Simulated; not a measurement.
# HgSe3: one candidate structure, part 2 of 4

Where does HgSe3 go from the start given, Cu3Pd type (P4/mmm, No. 123)?

DFT PBE, scalar-relativistic, plane waves, PAW. The steps go on from the part before.

### 3 Rough relaxation on the coarse mesh

File input.yaml:

```yaml
crystal:
  lattice:
    - [4.6403844036, 0.0, 0.0]
    - [0.0, 4.6403844036, 0.0]
    - [0.0, 0.0, 4.5926877286]
  atoms:
    - { symbol: Hg, position: [0.0, 0.0, 0.0] }
    - { symbol: Se, position: [0.0, 0.5, 0.5] }
    - { symbol: Se, position: [0.5, 0.0, 0.5] }
    - { symbol: Se, position: [0.5, 0.5, 0.0] }
basis:
  ecutwfc: 420
kpoints:
  mp_grid: { grid: [4, 4, 4] }
hamiltonian:
  xc: pbe
scf:
  occupations: { method: gaussian, width: 0.1 }
  lower_state_search: "off"
output:
  forces: true
  stress: true
  eigenvalues: true
relax:
  adjacent_minimum: "off"
  f_tol: 0.04
  max_steps: 70
  cell: { stress_tol: 0.4 }
```

The run is started by

```bash
$ dft run input.yaml --threads 1 --pin off --max-ram 2560MiB --backend cpu --events-out ev --progress --plain --runs-dir out
```

The log of the run:

```text
Warning: RAYON_NUM_THREADS=1 ignored (pool sized by the plan → 1); use --threads N
Engine: dft, aarch64-unknown-linux-gnu
Pseudopotentials: kind: paw
Pseudopotential: Hg, paw, valence charge 20, recommended cutoff 420 eV (normal), Hg.paw
Pseudopotential: Se, paw, valence charge 16, recommended cutoff 420 eV (normal), Se.paw
Functional definition: PBE
  parameter kappa = 0.804
  parameter beta = 0.06672455060314922
  exchange = pbe_x(kappa = kappa, mu = beta*pi^2/3)
  correlation = pbe_c(beta = beta)
Crystal: 4 atoms, lattice volume = 98.895 Å³
Basis set: ecut = 420 eV, 1935 PW (Γ), exchange–correlation on 64×64×64 points (8 copies of the dense FFT grid, shifted against one another)
Bands: 41, of which v1, the nominal top of the filled ones, is band 34 counted from 1 (33 counted from 0)
Symmetry: 16 space group operations
Space group: P4/mmm (ITA 123), of the structure as read, at distance tolerance 4.6e-5 Å
k-points: 18 of 64
Non-local potential: Hg, projectors of the file, l = 0: 3, l = 1: 2, l = 2: 2, l = 3: 1
Non-local potential: Se, projectors of the file, l = 0: 2, l = 1: 2, l = 2: 3, l = 3: 1
PAW form: soft (Blöchl's): semilocal exchange-correlation on the pseudo side does not see the compensation charge
PAW one-centre angular grid: Hg, 590 points (default); XC on 64 Gauss nodes
PAW one-centre angular grid: Se, 590 points (default); XC on 64 Gauss nodes
Initial density: superposition of atomic densities (neutral atoms: chi_scale 0, normalization atom), corrected by the library's trained network
Initial wavefunctions: pseudopotential atomic-orbital guess
Functional: x = pbe(κ = 0.804, μ = 0.2195149727645171), c = pbe(β = 0.06672455060314922)
SCF iter   1: F=—  HF=-30218.140740 eV  |F-HF|=—  |Δ(HF+E_count)|=         —  Δρ=1.41e-3  dr2=4.12e-3  ethr=1.77e-3  ⟨swp⟩=6.4  Hψ=2605  notcnv=0
preconditioner: auto → Resta (q_TF=auto, 2.563 Å⁻¹)  ε∞=5.5  [insulator: Δε(μ)=0.133 eV  Ē_g=9.672 eV  σ=0.100 eV  W_gap=0.61  n_scr=26 (ndim 8)  ℏωp=20.5 eV  f_vac=0.000  D(μ)=3.37/eV (n_scr^D=26)  ε∞_Penn≈5.5]
SCF iter   2: F=—  HF=-30218.141808 eV  |F-HF|=—  |Δ(HF+E_count)|=   1.07e-3  Δρ=8.51e-4  dr2=1.78e-3  ethr=6.06e-6  ⟨swp⟩=2.0  Hψ=1059  notcnv=0
SCF iter   3: F=—  HF=-30218.141651 eV  |F-HF|=—  |Δ(HF+E_count)|=   1.56e-4  Δρ=2.13e-4  dr2=5.29e-5  ethr=2.61e-6  ⟨swp⟩=2.0  Hψ=963  notcnv=0
SCF iter   4: F=—  HF=-30218.141516 eV  |F-HF|=—  |Δ(HF+E_count)|=   1.36e-4  Δρ=7.87e-5  dr2=7.74e-6  ethr=7.78e-8  ⟨swp⟩=2.0  Hψ=1259  notcnv=0
SCF iter   5: F=—  HF=-30218.141517 eV  |F-HF|=—  |Δ(HF+E_count)|=   1.45e-6  Δρ=3.22e-5  dr2=1.23e-6  ethr=1.14e-8  ⟨swp⟩=2.0  Hψ=1254  notcnv=0
SCF iter   6: F=-30218.141519 eV  HF=-30218.141518 eV  |F-HF|=2.52e-8  |Δ(HF+E_count)|=   1.22e-6  Δρ=7.45e-6  dr2=8.77e-8  ethr=1.47e-10  ⟨swp⟩=6.5  Hψ=3398  notcnv=0
SCF 1 converged in 6 iterations: F = -30218.141519 eV  dr2 = 8.77e-8
relax step   1: F+E_penalty+E_count = -30218.14151852 eV  Δ(F+E_penalty+E_count) = +0.000e0 eV  max|allowed force component| = 7.593e-30 eV/Å  Δτ_max = 0.0000 Å  P = -4.681 GPa  Ω = 98.895 Å³  (6 SCF iters, dr2 threshold 1.00e-7 eV, accepted)
Crystal: 4 atoms, lattice volume = 87.815 Å³
Basis set: ecut = 420 eV, 1743 PW (Γ), exchange–correlation on 64×64×64 points (8 copies of the dense FFT grid, shifted against one another)
Initial density: handed on by an earlier stage of this run
Initial wavefunctions: those handed on with the density
iter 1 solved again at ethr=1.45e-5 eV; its pass at ethr=3.10e-3 eV (dr2=9.89e-3 eV) is discarded
SCF iter   1: F=—  HF=-30218.301379 eV  |F-HF|=—  |Δ(HF+E_count)|=         —  Δρ=2.05e-3  dr2=9.05e-3  ethr=1.45e-5  ⟨swp⟩=1.9  Hψ=3455  notcnv=0
preconditioner: auto → Resta (q_TF=auto, 2.614 Å⁻¹)  ε∞=5.5  [insulator: Δε(μ)=0.126 eV  Ē_g=10.211 eV  σ=0.100 eV  W_gap=0.59  n_scr=26 (ndim 8)  ℏωp=21.7 eV  f_vac=0.000  D(μ)=3.19/eV (n_scr^D=26)  ε∞_Penn≈5.5]
SCF iter   2: F=—  HF=-30218.299482 eV  |F-HF|=—  |Δ(HF+E_count)|=   1.90e-3  Δρ=1.20e-3  dr2=2.86e-3  ethr=1.33e-5  ⟨swp⟩=1.6  Hψ=749  notcnv=0
SCF iter   3: F=—  HF=-30218.298714 eV  |F-HF|=—  |Δ(HF+E_count)|=   7.67e-4  Δρ=2.33e-4  dr2=6.39e-5  ethr=4.20e-6  ⟨swp⟩=2.0  Hψ=903  notcnv=0
SCF iter   4: F=—  HF=-30218.298703 eV  |F-HF|=—  |Δ(HF+E_count)|=   1.07e-5  Δρ=7.68e-5  dr2=6.73e-6  ethr=9.40e-8  ⟨swp⟩=2.3  Hψ=1036  notcnv=0
SCF iter   5: F=—  HF=-30218.298706 eV  |F-HF|=—  |Δ(HF+E_count)|=   2.91e-6  Δρ=2.25e-5  dr2=5.52e-7  ethr=9.90e-9  ⟨swp⟩=2.0  Hψ=1264  notcnv=0
SCF iter   6: F=-30218.298706 eV  HF=-30218.298706 eV  |F-HF|=2.99e-8  |Δ(HF+E_count)|=   3.54e-7  Δρ=9.50e-6  dr2=5.62e-8  ethr=5.88e-10  ⟨swp⟩=5.9  Hψ=3120  notcnv=0
SCF 2 converged in 6 iterations: F = -30218.298706 eV  dr2 = 5.62e-8
relax step   2: F+E_penalty+E_count = -30218.29870606 eV  Δ(F+E_penalty+E_count) = -1.572e-1 eV  max|allowed force component| = 5.423e-30 eV/Å  Δτ_max = 0.0000 Å  P = +0.923 GPa  Ω = 87.815 Å³  energy of the carried Pulay correction = +1.559e-3 eV  (6 SCF iters, dr2 threshold 4.00e-7 eV, accepted)
Crystal: 4 atoms, lattice volume = 89.384 Å³
Basis set: ecut = 420 eV, 1759 PW (Γ), exchange–correlation on 64×64×64 points (8 copies of the dense FFT grid, shifted against one another)
iter 1 solved again at ethr=1.66e-6 eV; its pass at ethr=3.10e-3 eV (dr2=1.13e-3 eV) is discarded
SCF iter   1: F=—  HF=-30218.305053 eV  |F-HF|=—  |Δ(HF+E_count)|=         —  Δρ=7.18e-4  dr2=8.45e-4  ethr=1.66e-6  ⟨swp⟩=2.5  Hψ=3823  notcnv=0
preconditioner: auto → Resta (q_TF=auto, 2.607 Å⁻¹)  ε∞=5.5  [insulator: Δε(μ)=0.107 eV  Ē_g=10.099 eV  σ=0.100 eV  W_gap=0.54  n_scr=26 (ndim 8)  ℏωp=21.5 eV  f_vac=0.000  D(μ)=3.48/eV (n_scr^D=26)  ε∞_Penn≈5.5]
SCF iter   2: F=—  HF=-30218.304927 eV  |F-HF|=—  |Δ(HF+E_count)|=   1.26e-4  Δρ=3.38e-4  dr2=2.02e-4  ethr=1.24e-6  ⟨swp⟩=1.0  Hψ=738  notcnv=0
SCF iter   3: F=—  HF=-30218.304844 eV  |F-HF|=—  |Δ(HF+E_count)|=   8.26e-5  Δρ=6.17e-5  dr2=4.73e-6  ethr=2.98e-7  ⟨swp⟩=1.9  Hψ=811  notcnv=0
SCF iter   4: F=—  HF=-30218.304844 eV  |F-HF|=—  |Δ(HF+E_count)|=   1.46e-7  Δρ=2.42e-5  dr2=6.11e-7  ethr=6.96e-9  ⟨swp⟩=2.0  Hψ=1289  notcnv=0
iter 5 did not close the SCF: its close was put off for the readings that it lacked (scf_convergence_deferred on its scf_iter line)
SCF iter   5: F=-30218.304844 eV  HF=-30218.304844 eV  |F-HF|=3.40e-8  |Δ(HF+E_count)|=   2.63e-7  Δρ=8.08e-6  dr2=6.20e-8  ethr=8.99e-10  ⟨swp⟩=2.0  Hψ=1271  notcnv=0
SCF iter   6: F=-30218.304844 eV  HF=-30218.304844 eV  |F-HF|=1.14e-9  |Δ(HF+E_count)|=   4.43e-8  Δρ=2.13e-6  dr2=3.44e-9  ethr=9.11e-11  ⟨swp⟩=2.4  Hψ=2364  notcnv=0
SCF 3 converged in 6 iterations: F = -30218.304844 eV  dr2 = 3.44e-9
relax step   3: F+E_penalty+E_count = -30218.30484416 eV  Δ(F+E_penalty+E_count) = -6.138e-3 eV  max|allowed force component| = 2.958e-31 eV/Å  Δτ_max = 0.0000 Å  P = -0.160 GPa  Ω = 89.384 Å³  energy of the carried Pulay correction = +1.319e-3 eV  (6 SCF iters, dr2 threshold 4.00e-7 eV, accepted)
[... from here on, the SCF cycles and remarks between the steps are left out ...]
relax step   4: F+E_penalty+E_count = -30218.31478123 eV  Δ(F+E_penalty+E_count) = -9.937e-3 eV  max|allowed force component| = 1.479e-30 eV/Å  Δτ_max = 0.0000 Å  P = -0.522 GPa  Ω = 89.920 Å³  energy of the carried Pulay correction = +1.238e-3 eV  (6 SCF iters, dr2 threshold 4.00e-7 eV, accepted)
relax step   5: F+E_penalty+E_count = -30218.36297489 eV  Δ(F+E_penalty+E_count) = -4.819e-2 eV  max|allowed force component| = 6.138e-30 eV/Å  Δτ_max = 0.0000 Å  P = -0.763 GPa  Ω = 90.197 Å³  energy of the carried Pulay correction = +1.197e-3 eV  (7 SCF iters, dr2 threshold 4.00e-7 eV, accepted)
relax step   6: F+E_penalty+E_count = -30218.47286964 eV  Δ(F+E_penalty+E_count) = -1.099e-1 eV  max|allowed force component| = 2.958e-31 eV/Å  Δτ_max = 0.0000 Å  P = -0.083 GPa  Ω = 89.150 Å³  energy of the carried Pulay correction = +1.353e-3 eV  (8 SCF iters, dr2 threshold 4.00e-7 eV, accepted)
relax step   7: F+E_penalty+E_count = -30218.61903590 eV  Δ(F+E_penalty+E_count) = -1.462e-1 eV  max|allowed force component| = 1.183e-30 eV/Å  Δτ_max = 0.0000 Å  P = +0.852 GPa  Ω = 87.608 Å³  energy of the carried Pulay correction = +1.590e-3 eV  (7 SCF iters, dr2 threshold 4.00e-7 eV, accepted)
relax step   8: F+E_penalty+E_count = -30218.78019592 eV  Δ(F+E_penalty+E_count) = -1.612e-1 eV  max|allowed force component| = 2.071e-30 eV/Å  Δτ_max = 0.0000 Å  P = -0.829 GPa  Ω = 89.035 Å³  energy of the carried Pulay correction = +1.370e-3 eV  (7 SCF iters, dr2 threshold 4.00e-7 eV, accepted)
relax step   9: F+E_penalty+E_count = -30218.84129692 eV  Δ(F+E_penalty+E_count) = -6.110e-2 eV  max|allowed force component| = 3.550e-30 eV/Å  Δτ_max = 0.0000 Å  P = +0.023 GPa  Ω = 87.512 Å³  energy of the carried Pulay correction = +1.604e-3 eV  (8 SCF iters, dr2 threshold 4.00e-7 eV, accepted)
relax step  10: F+E_penalty+E_count = -30218.89147128 eV  Δ(F+E_penalty+E_count) = -5.017e-2 eV  max|allowed force component| = 1.578e-30 eV/Å  Δτ_max = 0.0000 Å  P = +0.530 GPa  Ω = 86.354 Å³  energy of the carried Pulay correction = +1.787e-3 eV  (6 SCF iters, dr2 threshold 4.00e-7 eV, accepted)
relax step  11: F+E_penalty+E_count = -30219.09657122 eV  Δ(F+E_penalty+E_count) = -2.051e-1 eV  max|allowed force component| = 1.381e-30 eV/Å  Δτ_max = 0.0000 Å  P = +0.735 GPa  Ω = 85.439 Å³  energy of the carried Pulay correction = +1.934e-3 eV  (8 SCF iters, dr2 threshold 4.00e-7 eV, accepted)
relax step  12: F+E_penalty+E_count = -30218.61260299 eV  Δ(F+E_penalty+E_count) = +4.840e-1 eV  max|allowed force component| = 1.775e-30 eV/Å  Δτ_max = 0.0000 Å  P = +3.845 GPa  Ω = 84.674 Å³  energy of the carried Pulay correction = +2.059e-3 eV  (10 SCF iters, dr2 threshold 4.00e-7 eV, rejected (line search))
relax step  13: F+E_penalty+E_count = -30219.09913768 eV  Δ(F+E_penalty+E_count) = -2.566e-3 eV  max|allowed force component| = 2.761e-30 eV/Å  Δτ_max = 0.0000 Å  P = -0.042 GPa  Ω = 86.338 Å³  energy of the carried Pulay correction = +1.789e-3 eV  (11 SCF iters, accepted)
relax step  14: F+E_penalty+E_count = -30219.12520155 eV  Δ(F+E_penalty+E_count) = -2.606e-2 eV  max|allowed force component| = 1.381e-30 eV/Å  Δτ_max = 0.0000 Å  P = +0.586 GPa  Ω = 86.338 Å³  stress off target by 8.50e-1 GPa  SCF on the basis re-selected at this cell (its energy is not comparable with the rows above)  (7 SCF iters)
relax step  15: F+E_penalty+E_count = -30219.12728406 eV  Δ(F+E_penalty+E_count) = -2.083e-3 eV  max|allowed force component| = 5.916e-31 eV/Å  Δτ_max = 0.0000 Å  P = +0.106 GPa  Ω = 87.021 Å³  energy of the carried Pulay correction = -9.127e-5 eV  (5 SCF iters, dr2 threshold 4.00e-7 eV, accepted)
iter 1 solved again at ethr=3.79e-8 eV; its pass at ethr=3.10e-3 eV (dr2=2.58e-5 eV) is discarded
SCF iter   1: F=—  HF=-30219.126426 eV  |F-HF|=—  |Δ(HF+E_count)|=         —  Δρ=3.72e-4  dr2=2.71e-6  ethr=3.79e-8  ⟨swp⟩=3.0  Hψ=4524  notcnv=0
preconditioner: auto → Kerker (q_TF=auto, 2.618 Å⁻¹)  [metal: Δε(μ)=0.091 eV  Ē_g=10.405 eV  σ=0.100 eV  W_gap=0.46  n_scr=30 (ndim 8)  ℏωp=21.8 eV  f_vac=0.000  D(μ)=1.74/eV (n_scr^D=8)]
SCF iter   2: F=—  HF=-30219.127133 eV  |F-HF|=—  |Δ(HF+E_count)|=   7.07e-4  Δρ=1.89e-4  dr2=7.54e-7  ethr=3.98e-9  ⟨swp⟩=1.7  Hψ=759  notcnv=0
SCF iter   3: F=—  HF=-30219.127380 eV  |F-HF|=—  |Δ(HF+E_count)|=   2.47e-4  Δρ=3.23e-6  dr2=2.41e-8  ethr=1.11e-9  ⟨swp⟩=2.0  Hψ=829  notcnv=0
SCF iter   4: F=—  HF=-30219.127380 eV  |F-HF|=—  |Δ(HF+E_count)|=   4.35e-9  Δρ=1.58e-6  dr2=6.42e-9  ethr=3.76e-12  ⟨swp⟩=5.3  Hψ=2917  notcnv=0
SCF iter   5: F=-30219.127380 eV  HF=-30219.127380 eV  |F-HF|=4.37e-10  |Δ(HF+E_count)|=   1.74e-9  Δρ=4.76e-7  dr2=3.62e-10  ethr=3.76e-12  ⟨swp⟩=4.1  Hψ=2542  notcnv=0
SCF 16 converged in 5 iterations: F = -30219.127380 eV  dr2 = 3.62e-10
relax step  16: F+E_penalty+E_count = -30219.12737966 eV  Δ(F+E_penalty+E_count) = -9.560e-5 eV  max|allowed force component| = 3.944e-30 eV/Å  Δτ_max = 0.0000 Å  P = +0.105 GPa  Ω = 87.021 Å³  stress off target by 1.46e-1 GPa  SCF on the basis re-selected at this cell (its energy is not comparable with the rows above)  (5 SCF iters)
basis re-selected at this cell: Δ(F+E_penalty+E_count) = -9.560e-5 eV, ΔP = -0.001 GPa vs the last step (what re-selecting the basis moved, of the pressure what is left beyond the Pulay correction that the steps carried, after the strain that the cell walked since its last selection, with what the two solves' SCF thresholds leave and, on support functions, any second-order correction that the steps lacked; it is no measure of the basis error at this ecutwfc). This SCF's stress stands 1.46e-1 GPa from its target on what of the cell is left free (relax.cell.stress_tol is 4.00e-1 GPa) and its largest allowed force component is 3.94e-30 eV/Å (relax.f_tol is 4.00e-2 eV/Å): within both
SCF converged after 5 iterations
Free energy (F): -30219.127380 eV
Harris-Foulkes:  -30219.127380 eV  (|F-HF|=4.37e-10)
Internal energy: -30219.118658 eV  (E = F + TS)
E sigma→0 (E₀):  -30219.123019 eV
Entropy (-TS):   -0.008721 eV (-2.180 meV/atom)
Fermi energy:    11.320460 eV
--- Per-component energies (eV) ---
  E_band       = -1452.998165
  E_kinetic    = 952.419844
  E_local      = -8921.820202  (includes V_loc(G=0)·N_el)
  E_nonlocal   = -1709.034019
  E_hartree    = 4284.602165
  E_xc         = -530.186936
  E_vxc        = -553.149744  (∫ρ·V_xc dr)
  E_paw        = -15681.358157  (= ΣΔE_a)
  E_vpaw       = 209.381690  (= ΣTr[D̂ρ^β])
  E_aug_tail   = -0.000830  (compensation charges beyond the density's cutoff)
  E_ewald      = -8613.740524
  E_smearing   = -0.008721  (= −TS)
  E_closure    = -0.000000  (closes the sum)
  Σ components = -30219.127380   (vs F -30219.127380, Δ=0.00e0)
--- Forces (eV/Å), atoms counted from 1 ---
  atom   1  Hg     0.00000000    -0.00000000     0.00000000
  atom   2  Se     0.00000000     0.00000000     0.00000000
  atom   3  Se    -0.00000000    -0.00000000     0.00000000
  atom   4  Se     0.00000000     0.00000000     0.00000000
  max |Σ_I F_I| component: 9.47e-30 eV/Å
--- Stress (GPa, compression-positive) ---
        0.146159       0.000000       0.000000
        0.000000       0.146159       0.000000
        0.000000       0.000000       0.022055
  P = ⅓ Tr σ = 0.1048 GPa (1.048 kbar)
--- Band table (eV; the first three rows and the last of 18) ---
  k-point 0: bands = ["-103.1481", "-51.6367", "-51.5879", "-51.5879", "-36.8313", "-36.8081", "-36.8081", "-36.7724", "-36.7707", "-36.5796", "-36.5794", "-36.5709", "-36.5709", "-36.5166", "-36.5166", "-36.5070", "-36.5063", "-36.4923", "-36.4920", "-3.6321", "-1.8440", "-0.5877", "3.5744", "4.8882", "5.1997", "5.4139", "5.4139", "5.6526", "5.6526", "7.9653", "8.4775", "8.4775", "12.4679", "13.8609", "13.8609", "13.8868", "14.8757", "16.1844", "19.0859", "20.4184", "20.4184"]
  k-point 1: bands = ["-103.1471", "-51.6681", "-51.5854", "-51.5854", "-36.8236", "-36.8101", "-36.8101", "-36.7723", "-36.7705", "-36.5731", "-36.5730", "-36.5730", "-36.5729", "-36.5187", "-36.5187", "-36.5068", "-36.5062", "-36.4909", "-36.4906", "-2.7460", "-1.1008", "-0.1089", "4.5582", "4.5582", "4.6276", "4.9900", "5.0788", "6.8514", "6.8514", "7.5956", "9.5639", "9.6892", "9.6892", "10.0851", "11.1509", "12.8814", "12.8814", "17.0316", "18.2618", "18.2618", "19.8765"]
  k-point 2: bands = ["-103.1462", "-51.6994", "-51.5829", "-51.5829", "-36.8159", "-36.8120", "-36.8120", "-36.7721", "-36.7703", "-36.5750", "-36.5750", "-36.5668", "-36.5666", "-36.5207", "-36.5207", "-36.5067", "-36.5060", "-36.4892", "-36.4890", "-0.7207", "-0.5439", "0.0050", "4.0460", "4.0460", "4.5270", "5.0123", "5.0939", "7.2323", "7.2683", "7.7742", "9.6026", "9.6026", "9.6128", "9.6128", "11.3971", "11.3971", "13.0387", "13.1007", "15.8200", "15.8200", "18.9908"]
  k-point 17: bands = ["-103.1462", "-51.6994", "-51.5829", "-51.5829", "-36.8159", "-36.8121", "-36.8121", "-36.7721", "-36.7705", "-36.5750", "-36.5747", "-36.5666", "-36.5666", "-36.5207", "-36.5206", "-36.5063", "-36.5063", "-36.4891", "-36.4891", "-0.4087", "-0.4087", "-0.4007", "4.6465", "4.6465", "4.9861", "5.1071", "5.5256", "5.5389", "5.9120", "5.9120", "7.9303", "10.4991", "11.1617", "11.2975", "11.7834", "11.7834", "12.2532", "16.9303", "18.0937", "18.0937", "18.6011"]
--- Relaxed structure (14 steps of the walk, 13 accepted, 2 SCFs on fresh bases) ---
  F+E_penalty+E_count = -30219.12737966 eV   max|allowed force component| = 3.944e-30 eV/Å   (the final SCF, on the basis selected at the relaxed cell)
  cell:  # Å, volume = 87.0212 Å³
    - [5.440193369072981, 5.604465033104603e-33, 0.0]
    - [2.5123463941503394e-33, 5.440193369072981, 0.0]
    - [0.0, 0.0, 2.940333353654698]
  atoms:
    - { symbol: Hg, position: [2.7760520673847528e-36, 4.286145863364893e-36, 0.0] }
    - { symbol: Se, position: [7.515637711803024e-36, 0.49999999999999994, 0.49999999999999994] }
    - { symbol: Se, position: [0.49999999999999994, -9.047263564425353e-36, 0.49999999999999994] }
    - { symbol: Se, position: [0.49999999999999994, 0.49999999999999994, 0.0] }
```

Wall time 83 s (1 thread of Arm Neoverse V1, shared host); peak memory 0.38 GiB.

Relaxation path:

| step | energy from step 1 (eV/cell) | largest force component (eV/Å) | pressure (GPa) | volume (Å³) |
| --- | --- | --- | --- | --- |
| 1 | 0.0000 | 0.0000 | -4.68 | 98.90 |
| 2 | -0.1572 | 0.0000 | 0.92 | 87.81 |
| 3 | -0.1633 | 0.0000 | -0.16 | 89.38 |
| 4 | -0.1733 | 0.0000 | -0.52 | 89.92 |
| 5 | -0.2215 | 0.0000 | -0.76 | 90.20 |
| 6 | -0.3314 | 0.0000 | -0.08 | 89.15 |
| 7 | -0.4775 | 0.0000 | 0.85 | 87.61 |
| 8 | -0.6387 | 0.0000 | -0.83 | 89.04 |
| 9 | -0.6998 | 0.0000 | 0.02 | 87.51 |
| 10 | -0.7500 | 0.0000 | 0.53 | 86.35 |
| 11 | -0.9551 | 0.0000 | 0.73 | 85.44 |
| 12 | -0.4711 | 0.0000 | 3.84 | 84.67 |
| 13 | -0.9576 | 0.0000 | -0.04 | 86.34 |
| 14 | -0.9837 | 0.0000 | 0.59 | 86.34 |
| 15 | -0.9858 | 0.0000 | 0.11 | 87.02 |
| 16 | -0.9859 | 0.0000 | 0.10 | 87.02 |

Step 1 is the start. Steps 14, 16 each repeat the geometry before them on a plane-wave basis chosen anew, so the energy can jump there without any move. Step 12 was tried and not accepted.

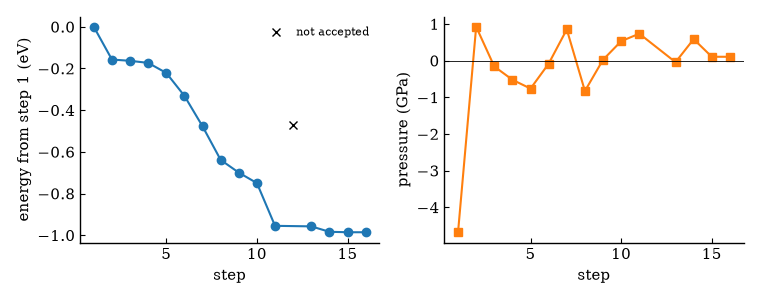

Energy and pressure along the relaxation.

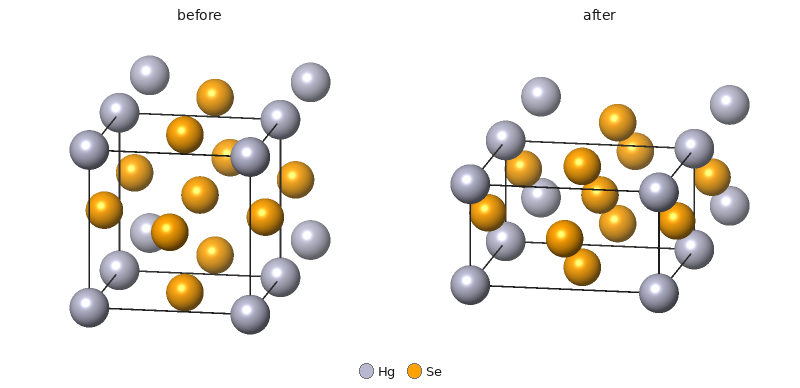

Before and after, at one scale.

|  | before | after | change |
| --- | --- | --- | --- |
| a (Å) | 4.640 | 5.440 | +17.2 % |
| b (Å) | 4.640 | 5.440 | +17.2 % |
| c (Å) | 4.593 | 2.940 | -36.0 % |
| volume (Å³/atom) | 24.72 | 21.76 | -12.0 % |
| shortest distance (Å) | 3.264 | 2.940 | -9.9 % |
| space group (0.01 Å) | P4/mmm | P4/mmm | same |

The run keeps the 16 symmetry operations of the start, so it could not have lowered the symmetry.

(Part 2 of 4 ends here.)
